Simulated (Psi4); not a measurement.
## Single-point calculation, with input and output: BSiH7O (part 1 of 2)

The run: single-point calculation of BSiH7O, SMILES [BH3-][OH+][SiH3]. Method and program: CCSD(T)/def2-TZVPP, RHF (Psi4 1.11).

The geometry was optimised with PBE0/def2-TZVP.

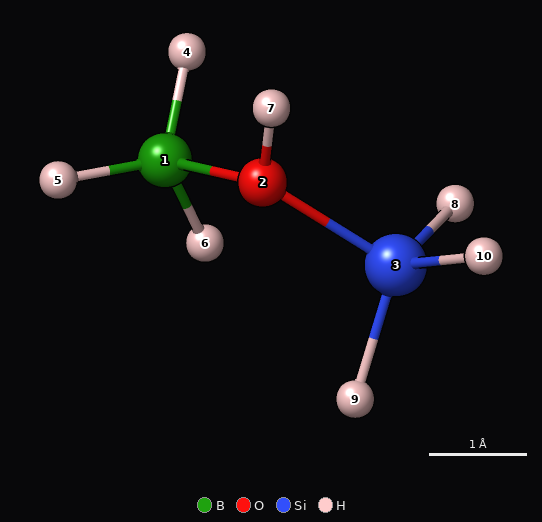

The structure (ball-and-stick view, seen at a tilt; atoms are numbered from 1 in the order of the input). Bond lengths as drawn: B–H 1.20 to 1.22 Å, B–O 1.65 Å, H–O 0.96 Å, H–Si 1.47 to 1.49 Å and O–Si 1.70 Å.

### Input (calc.in)
```
memory 3300 mb

molecule {
  0 1
  B
  O 1 r2
  Si 2 r3 1 a3
  H 1 r4 2 a4 3 d4
  H 1 r5 4 a5 2 d5
  H 1 r6 5 a6 4 d6
  H 2 r7 1 a7 5 d7
  H 3 r8 2 a8 7 d8
  H 3 r9 8 a9 2 d9
  H 3 r10 9 a10 8 d10

  r2 = 1.654546
  r3 = 1.699329
  a3 = 110.15762
  r4 = 1.20749
  a4 = 104.82056
  d4 = -98.6717
  r5 = 1.202596
  a5 = 116.3115
  d5 = 116.10485
  r6 = 1.217974
  a6 = 114.30014
  d6 = -135.30441
  r7 = 0.960283
  a7 = 113.89216
  d7 = -84.17792
  r8 = 1.476183
  a8 = 110.60922
  d8 = -83.57903
  r9 = 1.472472
  a9 = 113.458
  d9 = 120.07609
  r10 = 1.486172
  a10 = 111.21335
  d10 = -124.93917
  symmetry c1
}

set basis def2-TZVPP
set scf_type df
set num_frozen_docc 7
set cc_type df

E, wfn = energy("ccsd(t)", return_wfn=True)
print_variables()
```

Run as:
```bash
psi4 calc.in calc.out -n 2
```

### Log
```
Psi4 1.11 release

    For method 'CCSD(T)', SCF Algorithm Type (re)set to DISK_DF.

   => Loading Basis Set <=

    Name: DEF2-TZVPP
    Role: ORBITAL
    Keyword: BASIS

         ---------------------------------------------------------
                                   SCF
                              RHF Reference
                        2 Threads,   3147 MiB Core
         ---------------------------------------------------------

  ==> Geometry <==

    Molecular point group: c1
    Full point group: C1

    Geometry (in Angstrom), charge = 0, multiplicity = 1:

       Center              X                  Y                   Z               Mass
    ------------   -----------------  -----------------  -----------------  -----------------
         B           -0.009242057698     0.807332866827    -1.574867847361    11.009305360000
         O           -0.009242057698     0.807332866827     0.079678152639    15.994914619570
         SI          -0.009242057698    -0.787909127096     0.665273602644    27.976926534650
         H            1.144732526720     0.983332509185    -1.883734945814     1.007825032230
         H           -0.784568106228     1.668314500515    -1.897074743842     1.007825032230
         H           -0.401313315362    -0.325821646532    -1.788647272102     1.007825032230
         H            0.580235550226     1.458019197353     0.468608595151     1.007825032230
         H            1.070806328658    -1.572651677551     0.035360225961     1.007825032230
         H           -1.353391470607    -1.334769301382     0.415513525094     1.007825032230
         H            0.247692083814    -0.636420183721     2.121207378798     1.007825032230

  Running in c1 symmetry.

  Rotational constants: A =      0.75907  B =      0.18814  C =      0.16708 [cm^-1]
  Rotational constants: A =  22756.19710  B =   5640.32441  C =   5008.85612 [MHz]
  Nuclear repulsion =  115.503003271313119

  Charge       = 0
  Multiplicity = 1
  Electrons    = 34
  Nalpha       = 17
  Nbeta        = 17

  ==> Algorithm <==

  SCF Algorithm Type is DISK_DF.
  DIIS enabled.
  MOM disabled.
  Fractional occupation disabled.
  Guess Type is SAD.
  Energy threshold   = 1.00e-08
  Density threshold  = 1.00e-08
  Integral threshold = 1.00e-12

  ==> Primary Basis <==

  Basis Set: DEF2-TZVPP
    Blend: DEF2-TZVPP
    Number of shells: 78
    Number of basis functions: 202
    Number of Cartesian functions: 225
    Spherical Harmonics?: true
    Max angular momentum: 3

   => Loading Basis Set <=

    Name: (DEF2-TZVPP AUX)
    Role: JKFIT
    Keyword: DF_BASIS_SCF

  ==> Integral Setup <==

  ==> DiskDFJK: Density-Fitted J/K Matrices <==

    J tasked:                  Yes
    K tasked:                  Yes
    wK tasked:                  No
    Integrals threads:           2
    Memory [MiB]:             2360
    Algorithm:                Core
    Integral Cache:           SAVE
    Schwarz Cutoff:          1E-12
    Fitting Condition:       1E-10

   => Auxiliary Basis Set <=

  Basis Set: (DEF2-TZVPP AUX)
    Blend: DEF2-UNIVERSAL-JKFIT
    Number of shells: 130
    Number of basis functions: 406
    Number of Cartesian functions: 477
    Spherical Harmonics?: true
    Max angular momentum: 4

  Minimum eigenvalue in the overlap matrix is 8.5636234590E-04.
  Reciprocal condition number of the overlap matrix is 1.1061807294E-04.
    Using symmetric orthogonalization.

  ==> Pre-Iterations <==

  SCF Guess: Superposition of Atomic Densities via on-the-fly atomic UHF (no occupation information).

   -------------------------
    Irrep   Nso     Nmo
   -------------------------
     A        202     202
   -------------------------
    Total     202     202
   -------------------------

  ==> Iterations <==

                           Total Energy        Delta E     RMS |[F,P]|

   @DF-RHF iter SAD:  -391.80462726900544   -3.91805e+02   0.00000e+00
   @DF-RHF iter   1:  -392.52094880231039   -7.16322e-01   2.01773e-03 DIIS/ADIIS
   @DF-RHF iter   2:  -392.59954428707806   -7.85955e-02   9.75049e-04 DIIS/ADIIS
   @DF-RHF iter   3:  -392.61422762405493   -1.46833e-02   2.46421e-04 DIIS/ADIIS
   @DF-RHF iter   4:  -392.61580401989323   -1.57640e-03   6.03575e-05 DIIS
   @DF-RHF iter   5:  -392.61592431056721   -1.20291e-04   1.11560e-05 DIIS
   @DF-RHF iter   6:  -392.61593130538995   -6.99482e-06   2.60594e-06 DIIS
   @DF-RHF iter   7:  -392.61593164224922   -3.36859e-07   5.73475e-07 DIIS
   @DF-RHF iter   8:  -392.61593165989632   -1.76471e-08   1.30165e-07 DIIS
   @DF-RHF iter   9:  -392.61593166087562   -9.79298e-10   2.98164e-08 DIIS
   @DF-RHF iter  10:  -392.61593166092700   -5.13865e-11   7.61129e-09 DIIS
  Energy and wave function converged.

  ==> Post-Iterations <==

    Orbital Energies [Eh]
    ---------------------

    Doubly Occupied:

       1A    -68.826708     2A    -20.634919     3A     -7.558026
       4A     -6.172658     5A     -4.279869     6A     -4.278895
       7A     -4.278605     8A     -1.425661     9A     -0.823034
      10A     -0.766081    11A     -0.675996    12A     -0.626367
      13A     -0.562829    14A     -0.511970    15A     -0.501033
      16A     -0.435092    17A     -0.427051

    Virtual:

      18A      0.084736    19A      0.135257    20A      0.143735
      21A      0.148586    22A      0.166651    23A      0.181061
      24A      0.194424    25A      0.212608    26A      0.225453
      27A      0.263957    28A      0.274547    29A      0.297977
      30A      0.307485    31A      0.343468    32A      0.364471
      33A      0.373855    34A      0.390343    35A      0.403608
      36A      0.422283    37A      0.437995    38A      0.467800
      39A      0.509602    40A      0.537243    41A      0.577885
      42A      0.584551    43A      0.622944    44A      0.644396
      45A      0.656363    46A      0.714922    47A      0.741274
      48A      0.763492    49A      0.775211    50A      0.798404
      51A      0.816311    52A      0.830522    53A      0.844786
      54A      0.879182    55A      0.911790    56A      0.925436
      57A      0.941377    58A      0.967699    59A      0.972373
      60A      1.011087    61A      1.016192    62A      1.036865
      63A      1.064684    64A      1.081048    65A      1.103342
      66A      1.141859    67A      1.181170    68A      1.185381
      69A      1.239465    70A      1.247582    71A      1.262145
      72A      1.304670    73A      1.342631    74A      1.357259
      75A      1.386344    76A      1.415897    77A      1.469494
      78A      1.503834    79A      1.525980    80A      1.541135
      81A      1.557236    82A      1.578419    83A      1.594499
      84A      1.618950    85A      1.634647    86A      1.657066
      87A      1.685263    88A      1.706579    89A      1.724468
      90A      1.734958    91A      1.788749    92A      1.828642
      93A      1.848423    94A      1.865792    95A      1.972460
      96A      1.986469    97A      2.065204    98A      2.119477
      99A      2.175198   100A      2.246151   101A      2.269691
     102A      2.327050   103A      2.382697   104A      2.422504
     105A      2.438953   106A      2.443680   107A      2.492117
     108A      2.519558   109A      2.563835   110A      2.676432
     111A      2.718989   112A      2.735483   113A      2.960832
     114A      2.993836   115A      3.086925   116A      3.160954
     117A      3.201959   118A      3.357384   119A      3.413663
     120A      3.432689   121A      3.481152   122A      3.493589
     123A      3.523129   124A      3.550189   125A      3.576727
     126A      3.614419   127A      3.629534   128A      3.657339
     129A      3.667476   130A      3.689412   131A      3.690495
     132A      3.725105   133A      3.762551   134A      3.764207
     135A      3.786483   136A      3.835157   137A      3.909155
     138A      3.935335   139A      3.960974   140A      3.994244
     141A      4.001912   142A      4.073568   143A      4.098221
     144A      4.122236   145A      4.129165   146A      4.140835
     147A      4.214664   148A      4.240285   149A      4.263013
     150A      4.283279   151A      4.295557   152A      4.296068
     153A      4.310616   154A      4.350466   155A      4.357787
     156A      4.368997   157A      4.402929   158A      4.432861
     159A      4.455204   160A      4.472815   161A      4.504434
     162A      4.558110   163A      4.561626   164A      4.620744
     165A      4.663252   166A      4.720566   167A      4.783781
     168A      4.846847   169A      4.870888   170A      4.893048
     171A      4.910239   172A      4.995951   173A      5.015572
     174A      5.032882   175A      5.055700   176A      5.096959
     177A      5.217708   178A      5.282849   179A      5.309674
     180A      5.331936   181A      5.406208   182A      5.590926
     183A      5.617099   184A      5.763270   185A      5.971370
     186A      5.972288   187A      6.078355   188A      6.129281
     189A      6.950208   190A      7.018738   191A      7.097878
     192A      7.199636   193A      7.219629   194A      7.312603
     195A      7.329452   196A      7.371177   197A      7.684355
     198A      7.773952   199A      7.986859   200A     12.831282
     201A     16.568119   202A     45.442053

    Final Occupation by Irrep:
              A
    DOCC [    17 ]
    NA   [    17 ]
    NB   [    17 ]

  @DF-RHF Final Energy:  -392.61593166092700

   => Energetics <=

    Nuclear Repulsion Energy =            115.5030032713131192
    One-Electron Energy =                -770.6682817587088721
    Two-Electron Energy =                 262.5493468264687635
    Total Energy =                       -392.6159316609270036

Computation Completed

Properties will be evaluated at   0.000000,   0.000000,   0.000000 [a0]

Properties computed using the SCF density matrix

 Multipole Moments:

 ------------------------------------------------------------------------------------
     Multipole            Electronic (a.u.)      Nuclear  (a.u.)        Total (a.u.)
 ------------------------------------------------------------------------------------

 L = 1.  Multiply by 2.5417464519 to convert [e a0] to [Debye]
 Dipole X            :         -0.1159838            0.4812340            0.3652502
 Dipole Y            :          0.3595532           -0.5582196           -0.1986664
 Dipole Z            :          2.3865616           -0.8538743            1.5326873
 Magnitude           :                                                    1.5880826
```

The Psi4 run behind this (10 atoms in its input) took 9.6 min (wall time) on 2 threads of Intel Xeon at 2.5 GHz (Skylake/Cascade Lake). The host was shared with other jobs.
